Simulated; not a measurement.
# Single-point calculation of ZnCd$_{5}$O$_{6}$

The run: single-point calculation of ZnCd$_{5}$O$_{6}$ (Pmm2, 12 atoms in the cell). Method and program: DFT, PBE, plane waves, norm-conserving potentials.

The structure was made by a generator, so it may or may not be a known phase. The run did not end well. Figures and captions count atoms from 1; the log counts them from 0 in places.

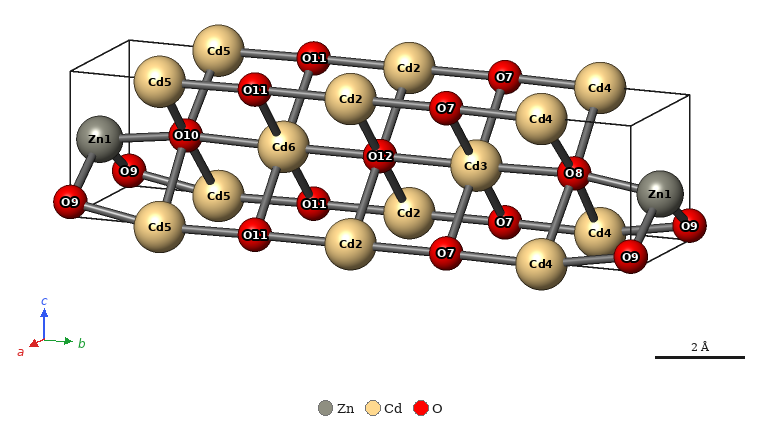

The structure as given in the input (ball-and-stick view of the cell of the calculation, seen slightly off an axis; atoms are numbered from 1 in the order of the input). An atom can appear more than once, as a periodic image. Near neighbours in the periodic cell (some may lie outside the picture): Zn has 4 O at 2.02 to 2.15 Å; Cd has 6 O at 2.24 to 2.44 Å; O has 6 Cd at 2.35 to 2.40 Å; O has 5 Cd at 2.35 to 2.44 Å and 1 Zn at 2.15 Å; O has 2 Cd at 2.24 Å and 2 Zn at 2.02 Å.

## What the run reported

```tsv
quantity	value
outcome	stopped at the time limit
space group (tolerance 0.01 Å)	Pmm2 (25)
hardware	4 threads of Intel Xeon (Granite Rapids), 32 GiB of memory available, shared host
wall time	2.8 min (CPU time 11 min)
peak memory	6.3 GiB
```

## What went wrong

Settings chosen away from the usual ones: hamiltonian.pseudopotentials set to {"kind": "nc", "accuracy": "standard"}; basis.ecutwfc removed. The run was cut off by its time limit, so the output is incomplete.

## Input
```yaml
crystal:
  lattice:
    - [3.3804554254, 0.0, 0.0]
    - [0.0, 13.8555030106, 0.0]
    - [0.0, 0.0, 3.387676228]
  atoms:
    - { symbol: Zn, position: [0.5, 0.0, 0.4245066453] }
    - { symbol: Cd, position: [0.0, 0.5, 0.996853674] }
    - { symbol: Cd, position: [0.5, 0.6719928167, 0.49609068] }
    - { symbol: Cd, position: [0.0, 0.8405653044, 0.9875459953] }
    - { symbol: Cd, position: [0.0, 0.1594346956, 0.9875459953] }
    - { symbol: Cd, position: [0.5, 0.3280071833, 0.49609068] }
    - { symbol: O, position: [0.0, 0.6707559885, 0.9979804103] }
    - { symbol: O, position: [0.5, 0.8465238032, 0.5082009314] }
    - { symbol: O, position: [0.0, 0.0, 0.0999335362] }
    - { symbol: O, position: [0.5, 0.1534761968, 0.5082009314] }
    - { symbol: O, position: [0.0, 0.3292440115, 0.9979804103] }
    - { symbol: O, position: [0.5, 0.5, 0.4972290151] }
kpoints:
  mp_grid: { grid: [12, 4, 12] }
hamiltonian:
  xc: pbe
  pseudopotentials: { kind: nc, accuracy: standard }
scf:
  occupations: { method: gaussian, width: 0.1 }
output:
  forces: true
  eigenvalues: true
  stress: true
```

Launched with:
```bash
dft run input.yaml --threads 4 --pin off --max-ram 8192MiB --backend cpu --events-out ev --progress --plain --runs-dir out
```

## What the program printed
```
Engine: dft, x86_64-unknown-linux-gnu
Pseudopotentials: kind: nc
Pseudopotential: Zn, nc, valence charge 20, recommended cutoff 1142.878222 eV (normal), Zn.nc.paw (PseudoDojo's, or run here from an input of PseudoDojo's; its table is named by hamiltonian.pseudopotentials.accuracy)
Pseudopotential: Cd, nc, valence charge 20, recommended cutoff 1387.780699 eV (normal), Cd.nc.paw (PseudoDojo's, or run here from an input of PseudoDojo's; its table is named by hamiltonian.pseudopotentials.accuracy)
Pseudopotential: O, nc, valence charge 6, recommended cutoff 1142.878222 eV (normal), O.nc.paw (PseudoDojo's, or run here from an input of PseudoDojo's; its table is named by hamiltonian.pseudopotentials.accuracy)
Functional definition: PBE
  parameter kappa = 0.804
  parameter beta = 0.06672455060314922
  exchange = pbe_x(kappa = kappa, mu = beta*pi^2/3)
  correlation = pbe_c(beta = beta)
Crystal: 12 atoms, lattice volume = 158.672 Å³
Basis set: ecut = 1387.780699 eV, 18633 PW (Γ), exchange–correlation on 90×360×90 points (8 copies of the dense FFT grid, shifted against one another)
Bands: 94, of which v1, the nominal top of the filled ones, is band 78 counted from 1 (77 counted from 0)
Symmetry: 4 space group operations
Space group: Pmm2 (ITA 25), of the structure as read, at distance tolerance 5.4e-5 Å
k-points: 147 of 576 (time reversal used)
Non-local potential: Zn, projectors of the file, l = 0: 2, l = 1: 2, l = 2: 2
Non-local potential: Cd, projectors of the file, l = 0: 2, l = 1: 2, l = 2: 2
Non-local potential: O, projectors of the file, l = 0: 2, l = 1: 2, l = 2: 1
Initial density: superposition of atomic densities (chi_scale 0.1, normalization cell, long waves kept (reshape's long-wave potential 0.12 eV rms))
Initial wavefunctions: pseudopotential atomic-orbital guess
Functional: x = pbe(κ = 0.804, μ = 0.2195149727645171), c = pbe(β = 0.06672455060314922)
SCF iter   1: F=—  HF=-32246.940491 eV  |F-HF|=—  |Δ(HF+E_count)|=         —  Δρ=1.08e-1  dr2=1.20e1  ethr=3.10e-3  ⟨swp⟩=6.2  Hψ=51955  notcnv=0  defer=158
preconditioner: auto → Kerker (q_TF=auto, 2.721 Å⁻¹)  [metal: Δε(μ)=0.027 eV  Ē_g=14.191 eV  σ=0.100 eV  W_gap=0.15  n_scr=58 (ndim 8)  ℏωp=30.6 eV  f_vac=0.000  D(μ)=0.56/eV (n_scr^D=2)]
SCF iter   2: F=—  HF=-32243.569761 eV  |F-HF|=—  |Δ(HF+E_count)|=    3.37e0  Δρ=3.46e-2  dr2=1.37e0  ethr=3.10e-3  ⟨swp⟩=2.8  Hψ=25791  notcnv=0  defer=1480
preconditioner: auto → Resta (q_TF=auto, 2.721 Å⁻¹)  ε∞=6.0  [insulator: Δε(μ)=0.160 eV  Ē_g=13.699 eV  σ=0.100 eV  W_gap=0.64  n_scr=58 (ndim 8)  ℏωp=30.6 eV  f_vac=0.000  D(μ)=0.32/eV (n_scr^D=2)  ε∞_Penn≈6.0]
SCF iter   3: F=—  HF=-32243.164533 eV  |F-HF|=—  |Δ(HF+E_count)|=   4.05e-1  Δρ=1.31e-2  dr2=1.59e-1  ethr=8.79e-4  ⟨swp⟩=2.1  Hψ=23422  notcnv=0  defer=896
automatic band count: iteration 3 solves 90 bands in place of 94: the levels show a gap, and the empty bands left out lie too high to hold charge; the band table lists the bands solved (type scf.n_extra_bands for more)
SCF iter   4: F=—  HF=-32243.147627 eV  |F-HF|=—  |Δ(HF+E_count)|=   1.69e-2  Δρ=4.66e-3  dr2=3.12e-2  ethr=1.02e-4  ⟨swp⟩=5.1  Hψ=32168  notcnv=0  defer=1145
automatic band count: iteration 4 solves 94 bands in place of 90: the levels no longer show a gap clear of their residuals, so the SCF keeps every band
SCF iter   5: F=—  HF=-32243.150176 eV  |F-HF|=—  |Δ(HF+E_count)|=   2.55e-3  Δρ=2.07e-3  dr2=5.52e-3  ethr=2.00e-5  ⟨swp⟩=2.1  Hψ=24526  notcnv=0  defer=1200
SCF iter   6: F=—  HF=-32243.150476 eV  |F-HF|=—  |Δ(HF+E_count)|=   2.99e-4  Δρ=8.98e-4  dr2=8.71e-4  ethr=3.54e-6  ⟨swp⟩=2.0  Hψ=20347  notcnv=0  defer=1200
SCF iter   7: F=—  HF=-32243.150932 eV  |F-HF|=—  |Δ(HF+E_count)|=   4.56e-4  Δρ=2.91e-4  dr2=7.84e-5  ethr=5.59e-7  ⟨swp⟩=2.0  Hψ=20195  notcnv=0  defer=1200
SCF iter   8: F=—  HF=-32243.150398 eV  |F-HF|=—  |Δ(HF+E_count)|=   5.34e-4  Δρ=1.07e-4  dr2=1.51e-5  ethr=5.03e-8  ⟨swp⟩=2.0  Hψ=22270  notcnv=0  defer=1200
SCF iter   9: F=—  HF=-32243.150402 eV  |F-HF|=—  |Δ(HF+E_count)|=   4.12e-6  Δρ=2.77e-5  dr2=7.83e-7  ethr=9.69e-9  ⟨swp⟩=2.0  Hψ=20830  notcnv=0  defer=1200
SCF iter  10: F=—  HF=-32243.150403 eV  |F-HF|=—  |Δ(HF+E_count)|=   9.58e-7  Δρ=1.49e-5  dr2=3.08e-7  ethr=6.41e-11  ⟨swp⟩=11.4  Hψ=84476  notcnv=0
SCF iter  11: F=—  HF=-32243.150403 eV  |F-HF|=—  |Δ(HF+E_count)|=   9.90e-8  Δρ=8.78e-6  dr2=1.13e-7  ethr=1.98e-10  ⟨swp⟩=2.0  Hψ=20222  notcnv=0
```

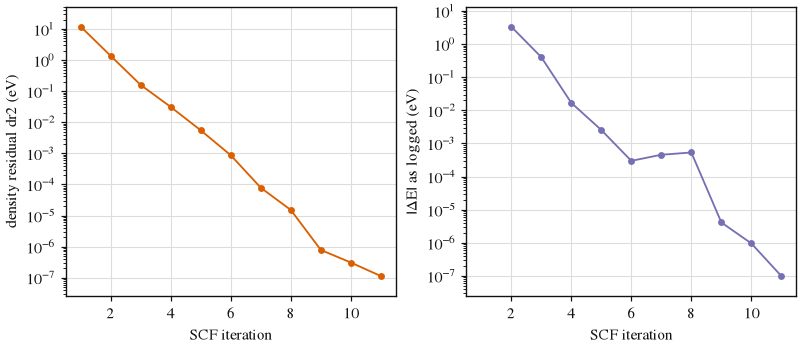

Convergence of the self-consistent field: density residual dr2 and size of the energy change against the SCF iteration. The run ended after 11 iterations.

```
Error: SIGTERM received: cancelled by the caller after 11 completed SCF iterations
```
